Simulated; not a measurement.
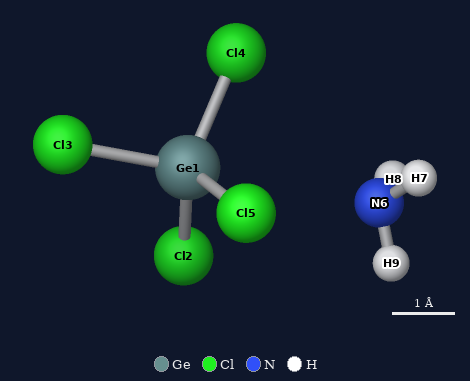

Figure 1. The input geometry (ball-and-stick view, seen at a tilt; atoms are numbered from 1 in the order of the input). Sticks mark near contacts. Bond lengths as drawn: Cl–Ge 2.13 to 2.14 Å and H–N 1.01 Å.

# Run report: GeNH3Cl4, nudged elastic band

GeNH3Cl4, computed with RHF/def2-SVP.

The run did not end well. One setting was made poor on purpose. It belongs to a series of runs on one base structure; here: band between the two ends.

Log
```
Engine: dft, aarch64-unknown-linux-gnu
Functional definition: HF
  exchange = exact_x
  correlation = 0
1344 factors; integrals over basis functions are off by at most 3.8e-4 eV
mean field evaluation 1: about -107994.7393 eV, gradient 3.6e1 eV
mean field evaluation 2: about -107994.8070 eV, gradient 3.6e1 eV
mean field evaluation 4: about -107998.0350 eV, gradient 3.0e0 eV
mean field evaluation 8: about -107998.0639 eV, gradient 1.6e-4 eV
mean field -107998.06392795 eV, -3968.8556456351 hartree, gradient 2.5e-5 eV, S^2 0.000000; 0 other end points of the search recorded, 0 dependent functions left out
the calculation of the forces begins
reference -107998.06392795 eV, -3968.8556456351 hartree; 55, 55 occupied and 78, 78 virtual orbitals, 1344 factors
1347 factors; integrals over basis functions are off by at most 6.9e-4 eV
mean field evaluation 16: about -107997.6350 eV, gradient 9.5e-1 eV
mean field -107997.64016739 eV, -3968.8400727218 hartree, gradient 1.5e-5 eV, S^2 0.000000; 0 other end points of the search recorded, 0 dependent functions left out
[... from here on the field's lines of each further geometry are left out, up to the last ...]
NEB iter   1: max|band force component| = 9.168e0 eV/Å  barrier→ = 6.2203 eV  barrier← = 5.7966 eV  Δτ_max = 0.2000 Å  (319 SCF iters)
NEB iter   2: max|band force component| = 2.955e0 eV/Å  barrier→ = 3.9937 eV  barrier← = 3.5699 eV  Δτ_max = 0.2000 Å  (230 SCF iters)
NEB iter   3: max|band force component| = 2.941e0 eV/Å  barrier→ = 2.5217 eV  barrier← = 2.0980 eV  Δτ_max = 0.1014 Å  (231 SCF iters)
NEB iter   4: max|band force component| = 2.323e0 eV/Å  barrier→ = 2.1710 eV  barrier← = 1.7472 eV  Δτ_max = 0.2000 Å  (237 SCF iters)
NEB iter   5: max|band force component| = 1.357e0 eV/Å  barrier→ = 1.8377 eV  barrier← = 1.4140 eV  Δτ_max = 0.2000 Å  (231 SCF iters)
the calculation of the forces begins
reference -107997.58437757 eV, -3968.8380224838 hartree; 55, 55 occupied and 78, 78 virtual orbitals, 1347 factors
these checks for a lower state are left out or cut short: starts, cluster_reference, orbital_swaps, neighbouring_geometries, increment
1348 factors; integrals over basis functions are off by at most 6.3e-4 eV
mean field -107997.62756731 eV, -3968.8396096773 hartree, gradient 1.7e-5 eV, S^2 0.000000; 0 other end points of the search recorded, 0 dependent functions left out
the calculation of the forces begins
reference -107997.62756731 eV, -3968.8396096773 hartree; 55, 55 occupied and 78, 78 virtual orbitals, 1348 factors
NEB iter   6: max|band force component| = 1.212e0 eV/Å  barrier→ = 1.7743 eV  barrier← = 1.3506 eV  Δτ_max = 0.2000 Å  (234 SCF iters)
```

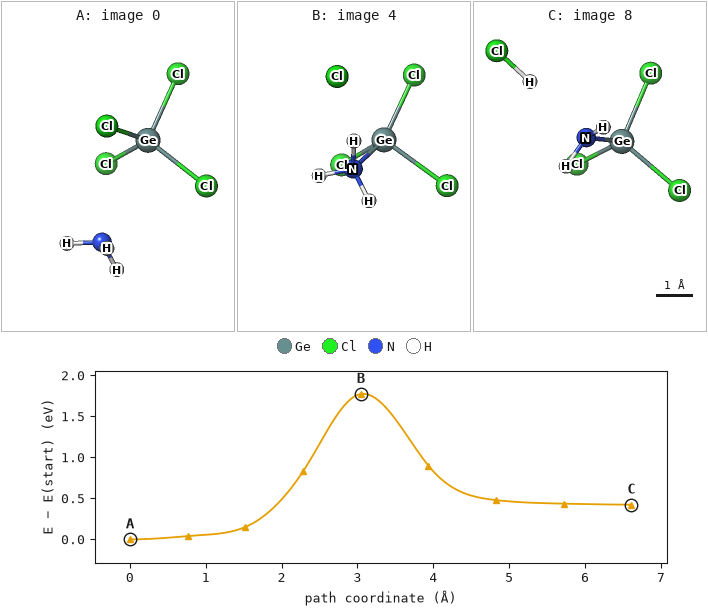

Figure 2. Images of the last band (counted from 0; ball-and-stick, seen at a tilt) above the energy along the path; the line is a cubic interpolation that uses the forces. The highest image is number 4, 1.774 eV above the start and 1.351 eV above the end; the end lies 0.424 eV above the start. The path is 6.61 Å long. The band had not converged after 6 iterations.

```
Unfinished report: {"positions_ang":[[-0.4097172954443693,0.09304877770933735,-0.17679368931818557],[0.12674900167358144,0.22774624574032903,2.8270688488183042],[1.6417743840211159,-0.1516435996487899,-0.13833764388066316],[-0.9338855983748173,1.9072715945959042,-1.2125835697557334],[-1.0603984717593489,-1.6646888824385968,-1.3580197337160347],[-1.8750088981235329,-0.10970904077008965,1.0316414207783948],[-2.5772995588229612,-0.6604583104558749,0.5532125969859242],[-2.2931790177630895,0.7824179054608026,1.215808948910057],[-1.3738335454065773,-0.42398371019302156,1.9036018211779366]],"unchecked":["starts","cluster_reference","orbital_swaps","neighbouring_geometries","increment"],"mean_field":{"relativity":"none","state":{"energy":{"ev":-107996.28960648918,"hartree":-3968.7904405242116},"converged":true,"gradient_ev":0.00008863198086163237,"stability":{"kind":"minimum","curvature_ev":32.68195701722018},"curvature_floor_ev":0.00030000000000000003,"spin_squared":-4.973799150320701e-14},"others":[],"fillings":{"estimated":0,"unestimated":0,"tried":0,"untried":0,"excluded_magnetic_sites":0},"n_dropped_functions":0,"n_trapped_functions":0,"passes":{"evaluations":4,"products":31},"factors":{"origin":"Cholesky decomposition","count":1344,"bound_ev":0.000728578811320174},"gradient_stop_ev":0.00009,"reference_kind":"stationary","symmetry":{"irreps":["A"],"axes":[[0.9995041250463507,0.025851333882460005,-0.01797811313310147],[-0.025736587605383256,0.9996470710594664,0.006584935888859978],[0.01814199751293813,-0.006118975300451748,0.9998166962336209]],"occupied":[{"A":55},{"A":55}]},"held":{"pivots":1344,"left_out":0,"joined":0},"density_repulsion":{"missed_ev":0.000019984993200353684,"excess_ev":1.760117151528442e-10,"most_excess_ev":0.000297,"are_drawn_again":false,"n_first_factors":1344,"energy_change_ev":0.0,"n_dropped_ends":0}},"factors":{"origin":"Cholesky decomposition","count":1344,"bound_ev":0.000728578811320174},"n_frozen":0,"n_occupied":[55,55],"n_virtual":[78,78],"reference":{"ev":-107996.28960648918,"hartree":-3968.7904405242116},"total":{"ev":-107996.28960648918,"hartree":-3968.7904405242116},"forces_ev_per_angstrom":[[-0.5448712899715461,-0.4725113851573269,-0.8221937154574228],[0.2599728590371245,0.12941421798045114,0.0046894859048239815],[0.8406740433339123,0.055900079272977736,-0.006728223074182333],[0.12136494044307827,-0.36889534624485953,0.3690350882005437],[0.20108645714433787,0.641165877060947,0.2149917632163695],[-0.5115842524612284,0.15321889618773768,-1.149325406990344],[0.0803542412155537,-0.4817636280609861,0.5323819616074317],[0.05905912326845404,0.44302530996005357,0.4777283450995981],[-0.506056122013017,-0.09955402098705396,0.3794207015019983]],"charge_distribution":{"dipole_moment_e_ang":[-1.0751003197799105,-0.014575911119189655,-0.6908193819144646],"mulliken_charges_e":[1.1103581530127222,-0.6614949315529266,-0.1786944625594309,-0.28256553647100446,-0.3476455911075931,-0.2618654785149426,0.191805781666619,0.19487777721854127,0.2352242883079656],"lowdin_charges_e":[-0.4608766215800344,-0.4524237101085724,0.26973378690008687,0.15306014747804397,0.07371943424547212,0.39610162139080707,0.030379774286230843,0.03592435483436973,-0.04561878744646353]},"n_threads":4,"memory_gib":4.261363637633622,"seconds":{"hamiltonian":1.813005525,"orbitals":0.0,"second_order":0.0,"solver_start":0.0,"cycles":0.0,"cycle":0.0,"perturbative":0.0,"full_ci_increment":0.0,"forces":0.0}}
this run last wrote the band of iteration 6 to [file]
Error: NEB band did not converge after 6 iterations: max|band force component| = 1.21e0 eV/Å (threshold 3.0e-2); raise `neb.max_iterations` in a new run, which can start from the last band evaluated (`neb.initial_path`, with `crystal.atoms` and `neb.final_atoms` set to its first and last images), add images, or start from endpoints closer to local minima. Where this run's directory can be resumed (`checkpoint.write`), a resume goes on for up to `neb.max_iterations` more; to start a new run from the last band, take its images' positions from the `neb_iteration` event of iteration 6 (`data.images[].positions_ang`), in the event stream of the run that computed that iteration (not this run's, if it was resumed behind it). With `checkpoint.write`, `steps/00-neb/state/checkpoint.json` in the run directory holds the last saved band, under `neb.evaluated.images[].positions_ang` (a band under a hybrid functional on support functions is neither saved nor resumed: `neb.initial_path` says where its path is): check the last entry of `neb.iterations` there, which is earlier than 6 if that iteration was not saved or its write failed. If the band's step has no `state` directory and holds `state.next`, a write was cut short, and the file is under `state.next` instead (behind a loss of power it can be under `state.prev`)
this run wrote the band of iteration 6 to [file] as well, whether or not its events were kept: a new run's `neb.initial_path` can list its `images[].positions_ang`
a run's events are kept only if it was started with --events-out <file>, and are in that file
```

The last band as extended XYZ (Å, eV, eV/Å)
```
9
Properties=species:S:1:pos:R:3:forces:R:3 image=0 energy=-107998.06393
Ge    0.4430    0.0225   -0.0887    0.0031  -0.0004  -0.0003
Cl    0.7016    0.1331    2.0185   -0.0015   0.0013   0.0002
Cl    2.4118    0.0537   -0.9294   -0.0011   0.0002   0.0002
Cl   -0.5616    1.7203   -0.8804   -0.0013  -0.0011  -0.0008
Cl   -0.4329   -1.8119   -0.7104   -0.0011   0.0002   0.0010
N    -2.5737   -0.0253    1.1994   -0.0018   0.0016   0.0013
H    -3.2680   -0.2639    0.5119    0.0009   0.0007  -0.0019
H    -2.8281    0.8698    1.5814    0.0029   0.0007   0.0021
H    -2.6469   -0.6984    1.9433   -0.0001  -0.0032  -0.0018
9
Properties=species:S:1:pos:R:3:forces:R:3 image=1 energy=-107998.02273
Ge    0.1877    0.0206    0.0105   -0.1372   0.0120   0.0295
Cl    0.5332    0.1026    2.1194    0.0352  -0.0164   0.0225
Cl    2.1859    0.0291   -0.7772    0.1084   0.0144  -0.0783
Cl   -0.6920    1.7775   -0.8191    0.0584   0.0849  -0.0650
Cl   -0.6209   -1.8037   -0.7456    0.0644  -0.0924  -0.0138
N    -2.3531   -0.0269    1.0811    0.1421   0.0902   0.2807
H    -3.0741   -0.3886    0.4834   -0.0836  -0.0258  -0.0216
H    -2.6250    0.8918    1.3882   -0.0633   0.0176  -0.0681
H    -2.2965   -0.6026    1.9050   -0.1243  -0.0845  -0.0858
9
Properties=species:S:1:pos:R:3:forces:R:3 image=2 energy=-107997.91209
Ge   -0.1209    0.0344    0.1163    0.1341   0.0004   0.0358
Cl    0.4549    0.1907    2.2299   -0.1040  -0.0236  -0.0454
Cl    1.9398   -0.0670   -0.5608    0.2061   0.0664  -0.3049
Cl   -0.7777    1.8563   -0.8595    0.0304  -0.1179   0.1463
Cl   -0.8150   -1.7621   -0.9038    0.0854  -0.0619   0.1080
N    -2.1204   -0.0499    1.0282   -0.3862  -0.0653   0.1263
H    -2.8165   -0.5031    0.4555    0.0837   0.0830  -0.1120
H    -2.4534    0.8747    1.2518    0.0185   0.0310   0.0860
H    -2.0455   -0.5739    1.8879   -0.0680   0.0879  -0.0401
9
Properties=species:S:1:pos:R:3:forces:R:3 image=3 energy=-107997.23386
Ge   -0.2497    0.0725    0.0841   -0.0838   0.0069  -0.0795
Cl    0.2625    0.2780    2.3878    0.4803   0.2547  -0.4991
Cl    1.8231   -0.1799   -0.2920    0.7662  -0.0161  -0.5418
Cl   -0.8439    1.8545   -1.0341    0.2504  -0.2449   0.5630
Cl   -0.9967   -1.6026   -1.2008    0.3430   0.1642   0.4057
N    -2.0138   -0.0839    1.0311   -0.1067  -0.0761   0.3268
H    -2.6766   -0.6593    0.5617   -0.5726  -0.2002  -0.3727
H    -2.3794    0.8361    1.2210   -0.1600  -0.0703   0.2017
H    -1.6804   -0.5155    1.8869   -0.9169   0.1818  -0.0041
9
Properties=species:S:1:pos:R:3:forces:R:3 image=4 energy=-107996.28961
Ge   -0.4097    0.0930   -0.1768   -0.5449  -0.4725  -0.8222
Cl    0.1267    0.2277    2.8271    0.2600   0.1294   0.0047
Cl    1.6418   -0.1516   -0.1383    0.8407   0.0559  -0.0067
Cl   -0.9339    1.9073   -1.2126    0.1214  -0.3689   0.3690
Cl   -1.0604   -1.6647   -1.3580    0.2011   0.6412   0.2150
N    -1.8750   -0.1097    1.0316   -0.5116   0.1532  -1.1493
H    -2.5773   -0.6605    0.5532    0.0804  -0.4818   0.5324
H    -2.2932    0.7824    1.2158    0.0591   0.4430   0.4777
H    -1.3738   -0.4240    1.9036   -0.5061  -0.0996   0.3794
9
Properties=species:S:1:pos:R:3:forces:R:3 image=5 energy=-107997.16484
Ge   -0.5709    0.0291   -0.4276   -0.4961  -0.1384  -0.0303
Cl   -0.0685    0.1621    3.1787   -0.5003  -0.2886   0.0168
Cl    1.4721   -0.1362    0.0599    0.1291   0.0158   0.1020
Cl   -0.8709    1.9233   -1.3597    0.0276   0.0079  -0.1704
Cl   -1.0245   -1.6513   -1.6640   -0.0140   0.0199  -0.2941
N    -1.8516   -0.1145    0.8906   -0.0352   0.2364  -0.8437
H    -2.5777   -0.7360    0.5697   -0.0184  -0.0468   0.1679
H    -2.2667    0.7826    1.1008    0.0221  -0.1447   0.0524
H    -0.9960   -0.2591    2.2972    0.8851   0.3385   0.9994
9
Properties=species:S:1:pos:R:3:forces:R:3 image=6 energy=-107997.58438
Ge   -0.6175   -0.0125   -0.5976   -0.1996  -0.0522   0.0917
Cl   -0.2254    0.2906    3.6681   -0.1166  -0.0488  -0.0497
Cl    1.3700   -0.2904    0.0738    0.1903  -0.0317   0.0179
Cl   -0.7875    1.9457   -1.4314    0.0096  -0.0215  -0.0471
Cl   -1.0435   -1.5080   -2.0641   -0.0080   0.0535   0.0057
N    -1.8021   -0.1497    0.7742   -0.0173   0.1628  -0.3424
H    -2.4501   -0.9156    0.6823    0.0223   0.0831   0.0682
H    -2.3053    0.7142    0.9117   -0.0673  -0.1918   0.0656
H    -0.8933   -0.0743    2.6285    0.1865   0.0466   0.1902
9
Properties=species:S:1:pos:R:3:forces:R:3 image=7 energy=-107997.62757
Ge   -0.5965   -0.0439   -0.6589   -0.1914  -0.0072   0.2151
Cl   -0.4372    0.5796    3.8996   -0.0624  -0.0526  -0.1086
Cl    1.3523   -0.6131   -0.0273    0.0214  -0.0158  -0.0060
Cl   -0.6005    2.0012   -1.2511    0.0167   0.0314  -0.0103
Cl   -1.1217   -1.2666   -2.3326   -0.0002  -0.0126  -0.0003
N    -1.7770   -0.2130    0.7088    0.1634   0.0160  -0.1978
H    -2.2067   -1.1171    0.8034    0.0044  -0.0021   0.0242
H    -2.4815    0.5041    0.7329   -0.0140  -0.0106  -0.0011
H    -0.8859    0.1689    2.7707    0.0622   0.0534   0.0848
9
Properties=species:S:1:pos:R:3:forces:R:3 image=8 energy=-107997.64017
Ge   -0.5766   -0.0648   -0.6625   -0.0010  -0.0010   0.0071
Cl   -0.6768    0.8200    3.8845   -0.0081  -0.0081  -0.0279
Cl    1.2942   -0.9360   -0.1455   -0.0049  -0.0035  -0.0035
Cl   -0.3680    2.0255   -1.0020   -0.0030  -0.0017  -0.0019
Cl   -1.2475   -0.9766   -2.4796    0.0025   0.0030   0.0033
N    -1.7158   -0.2915    0.7168    0.0150   0.0123   0.0003
H    -1.9040   -1.2435    0.9796    0.0000  -0.0141  -0.0023
H    -2.5779    0.2222    0.6547   -0.0081   0.0030  -0.0041
H    -0.9824    0.4446    2.6996    0.0076   0.0100   0.0291
```

The run was set up as follows.

Input
```yaml
crystal:
  periodic: [false, false, false]
  atoms:
    - { symbol: Ge, position_ang: [0.443014, 0.02252, -0.088659] }
    - { symbol: Cl, position_ang: [0.701603, 0.133114, 2.018453] }
    - { symbol: Cl, position_ang: [2.411782, 0.053675, -0.929422] }
    - { symbol: Cl, position_ang: [-0.561639, 1.720334, -0.880396] }
    - { symbol: Cl, position_ang: [-0.432909, -1.811883, -0.710434] }
    - { symbol: "N", position_ang: [-2.573681, -0.025264, 1.199447] }
    - { symbol: H, position_ang: [-3.267998, -0.263949, 0.511855] }
    - { symbol: H, position_ang: [-2.828092, 0.869838, 1.581421] }
    - { symbol: H, position_ang: [-2.646879, -0.698384, 1.943334] }
basis:
  gaussian: { orbitals: def2-SVP }
hamiltonian:
  xc: hf
neb:
  order_check: false
  images: 7
  f_tol: 0.03
  max_iterations: 6
  final_atoms:
    - { symbol: Ge, position_ang: [-0.57658746, -0.06476186, -0.66248902] }
    - { symbol: Cl, position_ang: [-0.6767998, 0.82004248, 3.88445041] }
    - { symbol: Cl, position_ang: [1.29424175, -0.93599985, -0.14549218] }
    - { symbol: Cl, position_ang: [-0.36803426, 2.02550013, -1.0019988] }
    - { symbol: Cl, position_ang: [-1.24746809, -0.97660846, -2.47961556] }
    - { symbol: "N", position_ang: [-1.71579759, -0.29149619, 0.71682831] }
    - { symbol: H, position_ang: [-1.9039811, -1.24354982, 0.97961464] }
    - { symbol: H, position_ang: [-2.57794327, 0.2222306, 0.65473737] }
    - { symbol: H, position_ang: [-0.98242917, 0.44464397, 2.69956383] }
  initial_path:
    images:
      - { positions_ang: [[0.443014, 0.02252, -0.088659], [0.701603, 0.133114, 2.018453], [2.411782, 0.053675, -0.929422], [-0.561639, 1.720334, -0.880396], [-0.432909, -1.811883, -0.710434], [-2.573681, -0.025264, 1.199447], [-3.267998, -0.263949, 0.511855], [-2.828092, 0.869838, 1.581421], [-2.646879, -0.698384, 1.943334]] }
      - { positions_ang: [[0.3327087, 0.01641569, -0.06564524], [0.52440467, 0.09760108, 2.15718243], [2.33329952, 0.03850662, -0.87921616], [-0.6799946, 1.74404304, -0.8439364], [-0.58652173, -1.81086107, -0.71895693], [-2.45474031, -0.01811471, 1.07282972], [-3.15556618, -0.34795622, 0.43451685], [-2.71719949, 0.80466663, 1.56460171], [-2.35118958, -0.52430005, 1.92422302]] }
      - { positions_ang: [[0.2224034, 0.01031138, -0.04263148], [0.34720634, 0.06208816, 2.29591185], [2.25481704, 0.02333824, -0.82901032], [-0.7983502, 1.76775207, -0.80747681], [-0.74013446, -1.80983914, -0.72747986], [-2.33579962, -0.01096543, 0.94621245], [-3.04313436, -0.43196343, 0.3571787], [-2.60630698, 0.73949526, 1.54778242], [-2.05550017, -0.3502161, 1.90511205]] }
      - { positions_ang: [[0.1120981, 0.00420707, -0.01961772], [0.17000802, 0.02657523, 2.43464128], [2.17633456, 0.00816986, -0.77880448], [-0.91670581, 1.79146111, -0.77101721], [-0.89374719, -1.8088172, -0.73600279], [-2.21685892, -0.00381614, 0.81959517], [-2.93070254, -0.51597065, 0.27984055], [-2.49541446, 0.67432388, 1.53096313], [-1.75981075, -0.17613216, 1.88600107]] }
      - { positions_ang: [[0.0017928, -0.00189724, 0.00339604], [-0.00719031, -0.00893769, 2.5733707], [2.09785208, -0.00699853, -0.72859864], [-1.03506141, 1.81517014, -0.73455761], [-1.04735992, -1.80779527, -0.74452573], [-2.09791823, 0.00333314, 0.6929779], [-2.81827073, -0.59997787, 0.20250241], [-2.38452195, 0.60915251, 1.51414384], [-1.46412133, -0.00204821, 1.86689009]] }
      - { positions_ang: [[-0.14280227, -0.01761339, -0.16307522], [-0.17459268, 0.19830735, 2.90114063], [1.89694949, -0.23924886, -0.58282202], [-0.86830462, 1.86775264, -0.80141791], [-1.09738696, -1.59999857, -1.17829819], [-2.00238807, -0.07037419, 0.6989405], [-2.58969832, -0.76087086, 0.39678046], [-2.43287728, 0.51242203, 1.29929222], [-1.34369829, 0.10962484, 2.07505853]] }
      - { positions_ang: [[-0.28739733, -0.03332955, -0.32954649], [-0.34199506, 0.40555239, 3.22891056], [1.69604691, -0.47149919, -0.43704541], [-0.70154783, 1.92033514, -0.86827821], [-1.147414, -1.39220187, -1.61207065], [-1.90685791, -0.14408152, 0.70490311], [-2.36112591, -0.92176384, 0.59105852], [-2.48123261, 0.41569156, 1.08444061], [-1.22327525, 0.22129788, 2.28322696]] }
      - { positions_ang: [[-0.4319924, -0.0490457, -0.49601775], [-0.50939743, 0.61279743, 3.55668048], [1.49514433, -0.70374952, -0.29126879], [-0.53479105, 1.97291764, -0.93513851], [-1.19744105, -1.18440516, -2.04584311], [-1.81132775, -0.21778886, 0.71086571], [-2.1325535, -1.08265683, 0.78533658], [-2.52958794, 0.31896108, 0.86958899], [-1.10285221, 0.33297093, 2.4913954]] }
      - { positions_ang: [[-0.57658746, -0.06476186, -0.66248902], [-0.6767998, 0.82004248, 3.88445041], [1.29424175, -0.93599985, -0.14549218], [-0.36803426, 2.02550013, -1.0019988], [-1.24746809, -0.97660846, -2.47961556], [-1.71579759, -0.29149619, 0.71682831], [-1.9039811, -1.24354982, 0.97961464], [-2.57794327, 0.2222306, 0.65473737], [-0.98242917, 0.44464397, 2.69956383]] }
```

Launch command:
```bash
dft run input.yaml --threads 4 --pin off --max-ram 5120MiB --backend cpu --events-out ev --progress --plain --runs-dir out
```

Outcome

```tsv
quantity	value
outcome	not converged
highest image above the start (band not converged)	1.774 eV
highest image above the end	1.351 eV
hardware	4 threads of Arm Neoverse V1, 24 GiB of memory available, shared host
wall time	80 s (CPU time 4.8 min)
peak memory	0.39 GiB
```

The run did not converge: “NEB band did not converge after 6 iterations: max|band force component| = 1.21e0 eV/Å (threshold 3.0e-2); raise `neb.max_iterations` in a new run, which can start from the last band evaluated (`neb.initial_path`, with `crystal.atoms` and `neb.final_atoms` set to its first and last images), add images, or start from endpoints closer to local minima …” Its last values aren't those of a finished run. A deliberately poor setting: few iterations.
